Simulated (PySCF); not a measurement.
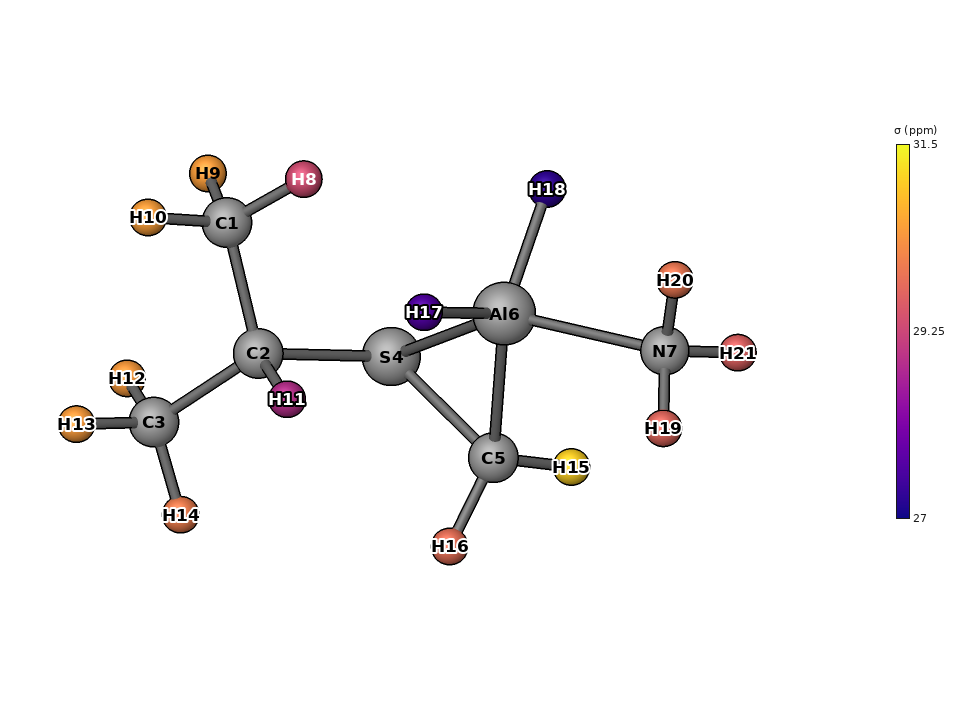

Atoms are coloured by their isotropic NMR shieldings (H only, the others grey). The geometry was computed by an optimisation with GFN2-xTB. No frequency run is at hand to confirm it as a minimum. Level of theory: GIAO PBE0/pcSseg-1 NMR shielding, non-relativistic, gas phase (PySCF 2.14.0).

### Which H atom is the most shielded (lowest chemical shift)?

H15 (31.08 ppm).

### Which H atom is the least shielded (highest chemical shift)?

H18 (27.28 ppm).

### How wide is the range of H shifts?

3.80 ppm.

List the isotropic NMR shieldings of the H atoms.

```tsv
atom	σ (ppm)
H8	29.37
H9	30.49
H10	30.50
H11	28.90
H12	30.46
H13	30.46
H14	30.09
H15	31.08
H16	29.89
H17	27.62
H18	27.28
H19	29.77
H20	29.99
H21	29.68
```

The geometry is semi-empirical. Around Al such bond lengths and angles can be off by a tenth of an ångström or more and by several degrees, and values that hang on the shape move with them.

Time and hardware: the PBE0/pcSseg-1 NMR shielding run behind this (21 atoms in its input) took 33 s on one thread of Arm Neoverse V2, with a peak memory of 0.93 GiB. The host was shared with other jobs.
